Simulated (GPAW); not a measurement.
## 1T-CdCl2 monolayer: dipole along the normal against field, fitted and tested on a withheld row

System: 1T-CdCl2 monolayer, 2 Cl and 1 Cd in the cell. Cell as run: a = 3.891, b = 3.891, c = 16.883 Å, angles 90.0, 90.0, 120.0°, 3 atoms. From the study “Screening of a field by 1T-CdCl2 monolayer”.

Method: GPAW, PAW setups; layer in a repeated cell with vacuum, relaxation of atoms and in-plane cell; induced dipole against applied field (GPAW 26.7.0). Settings shared by all rows: cutoff 400 eV. The levels nearest the Fermi level on the mesh lie 3.90 eV apart, so the slab is gapped there: the smearing puts the Fermi level inside the gap, and from either face the ionisation energy is the work function plus 2.2 eV. Both are Kohn-Sham levels on the mesh, and semilocal gaps are too small, so the affinity tends to come out too large and the ionisation energy too small. The layer's cell and atoms come from the relaxation; spin-orbit coupling and temperature are left out.

Results; the value marked ? is withheld:

| field (V/Å) | dipole along the normal (e·Å) |
| --- | --- |
| -0.2 | -0.0573 |
| -0.1 | ? |
| -0.05 | -0.0143 |
| 0 | -0.0002 |
| 0.05 | 0.0143 |
| 0.1 | 0.0287 |
| 0.2 | 0.0573 |
| 0.3 | 0.0860 |

Fit the rows given and predict the dipole along the normal at field = -0.1 V/Å.

**Law.** In a weak field the induced dipole is proportional to the field, so the points should lie on a straight line whose intercept is the permanent dipole. In symbols, p = c0 + c1 F, with dipole along the normal in e·Å.

**Fit.** Least squares on 7 rows: the means are 0.0571429 for F and 0.0163571 for the value; the sums about the means are Sxx = 0.162143 and Sxy = 0.0464771. So c1 = Sxy/Sxx = 0.286643 and c0 = 0.0163571 − c1 × 0.0571429 = -2.2467e-5.

| field (V/Å) | computed | fit | computed − fit |
| --- | --- | --- | --- |
| -0.2 | -0.0573 | -0.05735 | 0.00005 |
| -0.05 | -0.0143 | -0.01435 | 0.00005 |
| 0 | -0.0002 | -0.00002 | -0.00018 |
| 0.05 | 0.0143 | 0.01431 | -0.00001 |
| 0.1 | 0.0287 | 0.02864 | 0.00006 |
| 0.2 | 0.0573 | 0.05731 | -0.00001 |
| 0.3 | 0.0860 | 0.08597 | 0.00003 |

The slope, 0.287 e Å²/V, is the response of the cell; times 14.40 eV Å it is a polarisability volume α of 4.13 Å³. Over the cell's area of 13.11 Å², 4πα/A = 3.96 Å, which in a slab model is d (1 − 1/ε).

**Prediction.** At field = -0.1 V/Å the law predicts -0.02869 e·Å. The computed value is -0.0287 e·Å, within one unit of its last digit of the prediction. The row lies between fitted rows, so this is an interpolation. The miss is of the size of the rounding of the printed values.

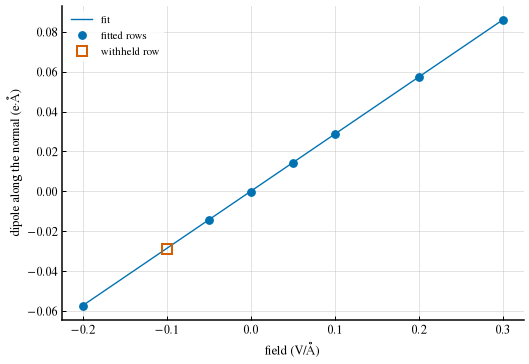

The rows, the fitted law and the withheld row.

Measured cost of this study's runs, whether or not they are used above (GPAW, whole script, PBE, CdCl2, 3 atoms, k-mesh 9×9, cutoff 400 eV): 8 runs, 7.8 to 20 s each, on 1 thread of AMD EPYC 9B45 (Zen 5), shared host.

[Hosts, paths, dates, database ids (printed as entryN), source tags and the programs' standing remarks are cut or masked in the printed files.]
